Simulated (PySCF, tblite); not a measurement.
**C₆H₉BFP: geometry, infrared bands and NMR shifts**

Wanted: the infrared bands and NMR shifts of C₆H₉BFP (`F[B@@H-]([PH3+])c1ccccc1`), by calculation.

Programs: tblite 0.8.0 and PySCF 2.14.0, with density-fitted response routines of our own. Each step states its level of theory. These are calculated values for one molecule in the gas phase, unless marked as measured. Atoms are numbered from 0 throughout.

## Step 1: The molecule as given

18 atoms, charge 0, multiplicity 1; geometry from: force field or distance geometry start.

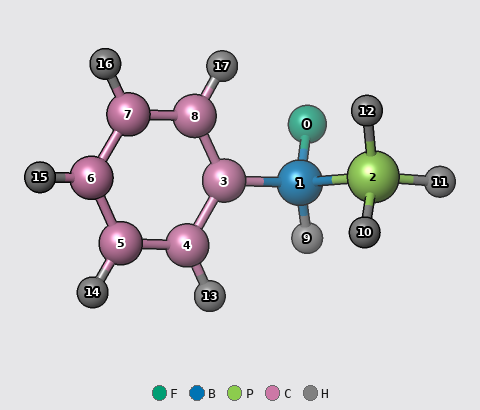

The starting geometry (fluorine teal, boron blue, phosphorus green, carbon pink, hydrogen grey), atoms numbered; sticks join atoms by distance.

## Step 2: Relaxing the molecule with GFN2-xTB

What the job is given:

```
{"job": {"kind": "relax", "xc": "GFN2-xTB", "basis": "xTB"}, "charge": 0, "multiplicity": 1}
F      1.754400    -0.571400    -2.084800
B      1.545900    -0.649100    -0.653800
P      2.673100     0.611500     0.220900
C      0.034600    -0.359500    -0.288000
C     -0.595200    -1.096200     0.751800
C     -1.926700    -0.820900     1.085600
C     -2.624600     0.189000     0.416900
C     -1.995100     0.927500    -0.585300
C     -0.669000     0.649200    -0.936100
H      1.859600    -1.747800    -0.280900
H      2.442400     0.558000     1.605400
H      4.008300     0.317200    -0.058200
H      2.350900     1.906200    -0.245200
H     -0.057100    -1.873000     1.275700
H     -2.407400    -1.377200     1.876800
H     -3.654900     0.398600     0.701300
H     -2.544100     1.709600    -1.098000
H     -0.203800     1.234600    -1.715800
```

Started as:

```console
> OMP_NUM_THREADS=1 python probes_run.py task.json out
```

This one command runs all jobs of the session in turn.

Standard output:

```text
step      E/eV     max force
  0    -705.06589    1.751
  1    -705.19631    1.196
  2    -705.32861    0.722
  3    -705.41365    0.710
  4    -705.46441    0.446
  5    -705.48630    0.407
  6    -705.50556    0.423
  7    -705.52076    0.377
  8    -705.53197    0.239
  9    -705.54163    0.239
 10    -705.55047    0.347
 11    -705.55848    0.323
 12    -705.56316    0.141
 13    -705.56483    0.086
 14    -705.56614    0.106
 15    -705.56808    0.163
 16    -705.56995    0.133
 17    -705.57126    0.085
 18    -705.57211    0.065
 19    -705.57292    0.099
 20    -705.57383    0.102
 21    -705.57473    0.080
 22    -705.57551    0.074
 23    -705.57620    0.071
 24    -705.57685    0.088
 25    -705.57746    0.065
 26    -705.57812    0.073
 27    -705.57895    0.070
 28    -705.57997    0.087
 29    -705.58090    0.083
 30    -705.58163    0.056
 31    -705.58236    0.075
 32    -705.58327    0.089
 33    -705.58429    0.110
 34    -705.58522    0.099
 35    -705.58599    0.086
 36    -705.58672    0.099
 37    -705.58779    0.123
 38    -705.58922    0.117
 39    -705.59048    0.075
 40    -705.59129    0.056
 41    -705.59191    0.057
 42    -705.59236    0.064
 43    -705.59270    0.043
 44    -705.59299    0.038
 45    -705.59320    0.032
 46    -705.59334    0.035
 47    -705.59344    0.029
 48    -705.59351    0.018
 49    -705.59357    0.021
 50    -705.59365    0.029
 51    -705.59373    0.029
 52    -705.59380    0.019
 53    -705.59386    0.017
 54    -705.59392    0.016
 55    -705.59397    0.019
 56    -705.59401    0.016
 57    -705.59405    0.016
 58    -705.59412    0.021
 59    -705.59418    0.019
 60    -705.59422    0.016
 61    -705.59425    0.010
```

Along the way: (not every step is listed)

```
step  energy from step 0 (eV)  largest force (eV/Å)
   0                   0.0000                1.7511
   1                  -0.1304                1.1964
   2                  -0.2627                0.7224
   3                  -0.3478                0.7101
   4                  -0.3985                0.4464
   5                  -0.4204                0.4067
   6                  -0.4397                0.4232
   7                  -0.4549                0.3772
   8                  -0.4661                0.2389
  12                  -0.4973                0.1414
  16                  -0.5041                0.1329
  20                  -0.5079                0.1024
  24                  -0.5110                0.0884
  28                  -0.5141                0.0873
  32                  -0.5174                0.0886
  36                  -0.5208                0.0992
  40                  -0.5254                0.0560
  44                  -0.5271                0.0383
  48                  -0.5276                0.0182
  52                  -0.5279                0.0191
  56                  -0.5281                0.0159
  57                  -0.5282                0.0158
  58                  -0.5282                0.0210
  59                  -0.5283                0.0191
  60                  -0.5283                0.0157
  61                  -0.5284                0.0103
```

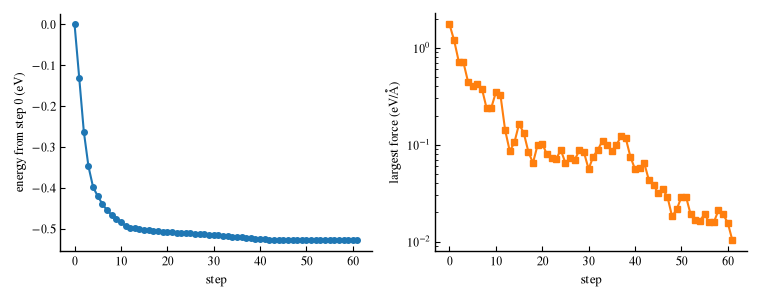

Energy and largest force along the relaxation.

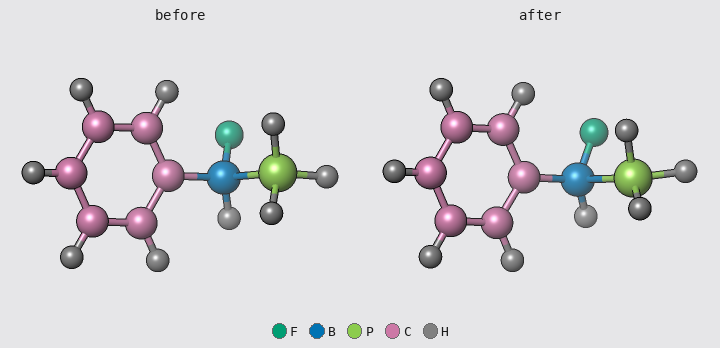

The geometry before (left) and after (right).

Distances of close pairs at the start and the end, largest changes first:

```
  bond  before (Å)  after (Å)  change (Å)
 B1–P2       1.904      2.071      +0.167
 F0–B1       1.448      1.390      -0.059
P2–H12       1.413      1.379      -0.034
 C3–C4       1.421      1.394      -0.027
P2–H10       1.405      1.386      -0.019
 B1–C3       1.582      1.600      +0.018
 B1–H9       1.202      1.185      -0.017
 C4–C5       1.400      1.383      -0.017
```

The end geometry stands in the next job.

## Step 3: Vibrational analysis with GFN2-xTB

What the job is given:

```
{"job": {"kind": "ir", "xc": "GFN2-xTB", "basis": "xTB"}, "charge": 0, "multiplicity": 1}
F      1.886533    -0.371359    -2.003913
B      1.480954    -0.853582    -0.765462
P      2.616167     0.505192     0.308319
C     -0.006108    -0.461452    -0.325362
C     -0.650681    -1.119816     0.721122
C     -1.931682    -0.773036     1.110561
C     -2.603012     0.247742     0.458136
C     -1.982582     0.916931    -0.583067
C     -0.699227     0.566906    -0.962701
H      1.871920    -1.948635    -0.538831
H      2.658794     0.822576     1.656771
H      3.968983     0.625954     0.037816
H      2.250827     1.750209    -0.159664
H     -0.134212    -1.922061     1.230685
H     -2.409998    -1.301131     1.923334
H     -3.604824     0.518900     0.759901
H     -2.499422     1.714589    -1.098180
H     -0.221189     1.088390    -1.781122
```

Standard output:

```text
mode    cm-1     km/mol
  1     -53.1     12.73
  2      13.6      2.66
  3      91.0      6.69
  4     139.2      2.11
  5     163.4      2.40
  6     176.8      1.30
  7     257.4     84.16
  8     315.1     17.30
  9     352.0      2.24
 10     359.3      0.02
 11     443.2      0.96
 12     511.3     64.75
 13     567.5     21.61
 14     590.2      0.74
 15     670.2      6.85
 16     739.6      6.87
 17     760.5     12.37
 18     878.1    217.62
 19     881.5     49.79
 20     902.6      3.74
 21     929.8      0.21
 22     932.8      0.27
 23     944.1     50.09
 24     977.6      1.28
 25    1041.7     79.70
 26    1063.7     98.04
 27    1080.4     21.50
 28    1086.7      5.70
 29    1117.8     17.09
 30    1123.4     12.21
 31    1178.7     69.25
 32    1183.0      1.50
 33    1205.3      0.20
 34    1288.5      0.59
 35    1312.5      0.38
 36    1425.2      1.25
 37    1469.1      3.59
 38    1578.2      0.76
 39    1598.3      0.84
 40    2332.0    100.32
 41    2370.6    198.10
 42    2417.9     88.77
 43    2508.4    141.19
 44    3058.1     16.91
 45    3059.5      7.38
 46    3066.3     27.20
 47    3072.7    127.83
 48    3082.1     63.40
```

The strongest bands and the atoms that carry them (share of the mass-weighted mode):

```
cm⁻¹  km/mol                         atoms
 257    84.2   B1 29 %, H10 18 %, H12 15 %
 878   217.6              H9 56 %, B1 12 %
1064    98.0              H9 44 %, B1 20 %
2332   100.3            H10 61 %, H11 34 %
2371   198.1            H11 62 %, H10 34 %
2418    88.8                      H12 94 %
2508   141.2                       H9 93 %
3073   127.8  H14 34 %, H16 33 %, H17 16 %
```

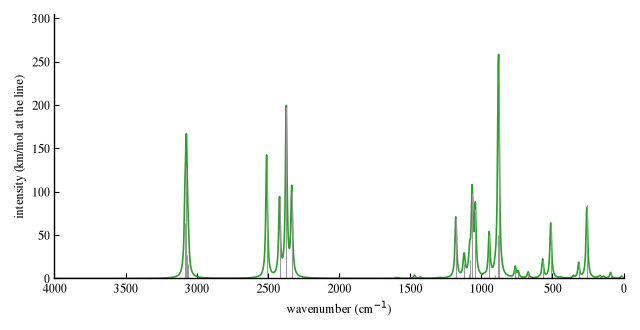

The infrared spectrum from these modes, unscaled. Lines are broadened to a width of 14 cm⁻¹ (Lorentzian).

## Step 4: NMR shieldings: PBE0/pcSseg-1

Settings changed since step 3:

```diff
@@ -1,2 +1,2 @@
-{"job": {"kind": "ir", "xc": "GFN2-xTB", "basis": "xTB"}, "charge": 0, "multiplicity": 1}
+{"job": {"kind": "nmr", "xc": "PBE0", "basis": "pcSseg-1"}, "charge": 0, "multiplicity": 1}
 F      1.886533    -0.371359    -2.003913
```

With the program's defaults for keys left out, this is: GIAO PBE0/pcSseg-1 NMR shielding, non-relativistic, gas phase.

Standard output:

```text
coarse grid: 15896 points
cycle   1  E = -699.3980611794  dE =  1.325e+00  |g| = 5.967e-01  |ddm| = 4.029e+00
cycle   2  E = -699.3409474817  dE =  5.711e-02  |g| = 8.684e-01  |ddm| = 1.854e+00
cycle   3  E = -699.4793728900  dE = -1.384e-01  |g| = 9.049e-02  |ddm| = 1.099e+00
cycle   4  E = -699.4808385480  dE = -1.466e-03  |g| = 3.789e-02  |ddm| = 1.308e-01
cycle   5  E = -699.4811592748  dE = -3.207e-04  |g| = 9.902e-03  |ddm| = 4.690e-02
cycle   6  E = -699.4811809710  dE = -2.170e-05  |g| = 4.726e-03  |ddm| = 1.453e-02
cycle   7  E = -699.4811869897  dE = -6.019e-06  |g| = 8.270e-04  |ddm| = 5.474e-03
final grid: 150336 points
cycle   8  E = -699.5375451930  dE = -4.247e-05  |g| = 7.497e-03  |ddm| = 4.753e-02
cycle   9  E = -699.5375414460  dE =  3.747e-06  |g| = 8.567e-03  |ddm| = 1.928e-02
cycle  10  E = -699.5375599602  dE = -1.851e-05  |g| = 9.629e-04  |ddm| = 1.014e-02
cycle  11  E = -699.5375601589  dE = -1.987e-07  |g| = 3.877e-04  |ddm| = 1.304e-03
cycle  12  E = -699.5375601990  dE = -4.010e-08  |g| = 8.251e-05  |ddm| = 4.473e-04
cycle  13  E = -699.5375602004  dE = -1.400e-09  |g| = 3.737e-05  |ddm| = 1.038e-04
cycle  14  E = -699.5375602006  dE = -2.569e-10  |g| = 7.401e-06  |ddm| = 4.050e-05
converged SCF energy = -699.5375602006

GIAO shielding tensors (ppm)
atom      isotropic    diamagn.    paramagn.     s11        s22        s33       span
  0 F      383.432     468.329     -84.897    292.402    366.199    491.696    199.294
  1 B       99.447     183.226     -83.778     87.023     93.610    117.709     30.686
  2 P      515.144     967.548    -452.404    480.012    518.562    546.857     66.845
  3 C       36.652     257.644    -220.992    -55.740    -22.691    188.387    244.127
  4 C       49.283     252.035    -202.752    -62.699     37.062    173.486    236.185
  5 C       54.095     253.430    -199.335    -57.274     42.046    177.513    234.787
  6 C       53.555     254.280    -200.725    -56.086     39.104    177.648    233.734
  7 C       53.434     253.527    -200.093    -59.169     41.819    177.652    236.821
  8 C       49.978     252.564    -202.586    -65.905     33.346    182.491    248.397
  9 H       26.892      29.083      -2.191     24.660     26.709     29.307      4.647
 10 H       28.584      29.631      -1.047     24.217     25.514     36.021     11.804
 11 H       28.224      28.220       0.004     23.714     24.539     36.419     12.705
 12 H       28.920      31.037      -2.117     24.749     27.940     34.071      9.321
 13 H       24.025      32.578      -8.553     20.388     22.967     28.721      8.334
 14 H       24.196      30.288      -6.092     20.832     24.637     27.119      6.287
 15 H       24.213      29.667      -5.454     20.961     24.813     26.866      5.904
 16 H       24.045      30.564      -6.519     20.608     24.359     27.168      6.559
 17 H       23.611      32.929      -9.318     19.902     21.766     29.165      9.263
```

Wall time 69 s (1 thread of Arm Neoverse N1, shared host); peak memory 0.93 GiB.

Shifts follow as δ = σ(reference) − σ, with reference shieldings (ppm) from runs at the same level and on the same kind of geometry: 1H TMS 31.72, 13C TMS 186.9, 19F CFCl3 170.9, 31P H3PO4 318.4, 11B BF3·OEt2 100.1. The references are single molecules in the gas phase, so shifts against H2O, NH3, PH3, H3PO4 or CFCl3 are not on the usual liquid scales and can be off by tens of ppm. Atoms listed in one row are averaged.

```
        atoms                            environment  σ (ppm)  δ (ppm)  δ scaled to CDCl3
           C3            substituted aromatic carbon     36.7    150.3              144.8
       C4, C8                            aromatic CH     49.6    137.3              132.1
           C6                            aromatic CH     53.6    133.4              128.3
       C5, C7                            aromatic CH     53.8    133.2              128.0
     H13, H17             hydrogen on an aromatic CH    23.82     7.90               7.55
     H14, H16             hydrogen on an aromatic CH    24.12     7.60               7.27
          H15             hydrogen on an aromatic CH    24.21     7.50               7.18
           H9  hydrogen on a boron bonded to C, F, P    26.89     4.83                  –
H10, H11, H12   hydrogen on a phosphorus bonded to B    28.58     3.14                  –
           F0                   fluorine bonded to B    383.4   -212.5                  –
           B1             boron bonded to C, F, P, H     99.4      0.6                  –
           P2            phosphorus bonded to B, 3 H    515.1   -196.8                  –
```

The scaled column applies a straight-line fit of computed shieldings to shifts measured in CDCl3, and one for carbons that bear F (root-mean-square error 0.16 ppm for H, 1.9 ppm for C).

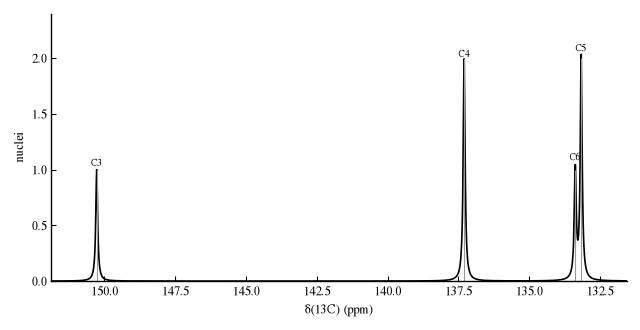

13C lines at the computed shifts, without couplings. Lines are broadened to a width of 0.08 ppm (Lorentzian).

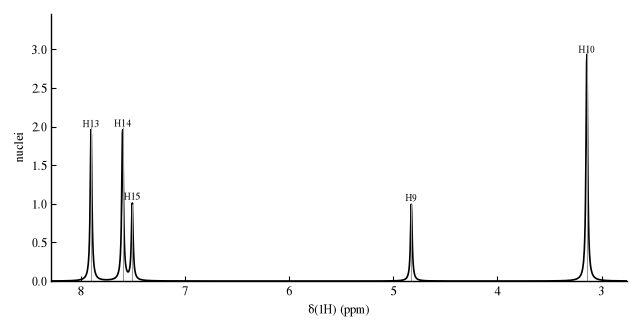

1H lines at the computed shifts, without couplings. Lines are broadened to a width of 0.02 ppm (Lorentzian).

Charges from the same density, by scheme (e):

```
 atoms  Mulliken    IAO  Hirshfeld  ESP fit
    F0     -0.37  -0.39      -0.18    -0.32
    B1      0.43   0.09       0.06     0.31
    P2      0.03   0.45       0.28     0.17
    C3     -0.35  -0.14      -0.08    -0.02
C4, C8     -0.08  -0.15      -0.06    -0.15
C5, C7     -0.06  -0.15      -0.05    -0.16
    C6     -0.09  -0.15      -0.05    -0.15
```

Hirshfeld charges:

F0 -0.18; B1 0.06; P2 0.28; C3 -0.08; C4 -0.05; C5 -0.06; C6 -0.05; C7 -0.05; C8 -0.06; H9 -0.09; H10 0.02; H11 0.02; H12 0.02; H13 0.04; H14 0.05; H15 0.05; H16 0.05; H17 0.04

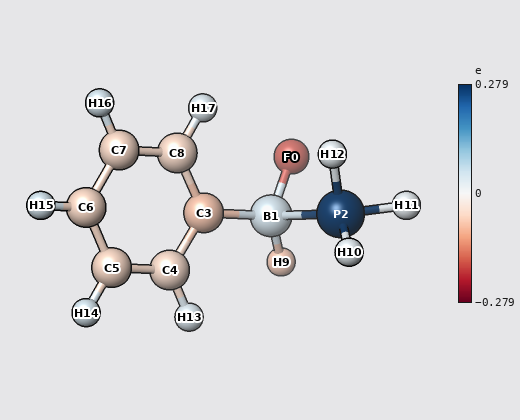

Hirshfeld charges, as colours on the atoms.

Mayer bond orders: F0–B1 0.94, B1–P2 0.52, B1–C3 0.89, C3–C4 1.41, C4–C5 1.45, C5–C6 1.42, C6–C7 1.43, C7–C8 1.44, C8–C3 1.40.

Ring of atoms C3, C4, C5, C6, C7, C8: NICS(0) -7.9, NICS(1) -11.3, NICS(1)zz -28.8 ppm (means of both faces).

## Step 5: Summary of results

| quantity | value |
| --- | --- |
| strongest single infrared mode (GFN2-xTB) | 878 cm⁻¹, 218 km/mol |
| zero-point energy (GFN2-xTB) | 80.5 kcal/mol |
| 13C shifts against TMS (PBE0/pcSseg-1, means over atoms taken as alike) | 150.3, 137.3, 133.4, 133.2 ppm |
| 1H shifts against TMS (PBE0/pcSseg-1, means over atoms taken as alike) | 7.90, 7.60, 7.50, 4.83, 3.14 ppm |
| 19F shifts against CFCl3 (PBE0/pcSseg-1) | -212.5 ppm |
| 11B shifts against BF3·OEt2 (PBE0/pcSseg-1) | 0.6 ppm |
| 31P shifts against H3PO4 (PBE0/pcSseg-1) | -196.8 ppm |

In words: Relaxing lowered the energy by 0.528 eV in 61 steps; the close pair that moved most is B1–P2, from 1.904 to 2.071 Å. The lowest mode is imaginary (53i cm⁻¹), so the xTB geometry is not a minimum. GFN2-xTB is a fitted tight-binding method: band positions and strengths are rough. Its intensities can rank the bands wrongly. NICS(1)zz of -29 ppm above the planar ring from C3 marks a diatropic (aromatic) ring current.
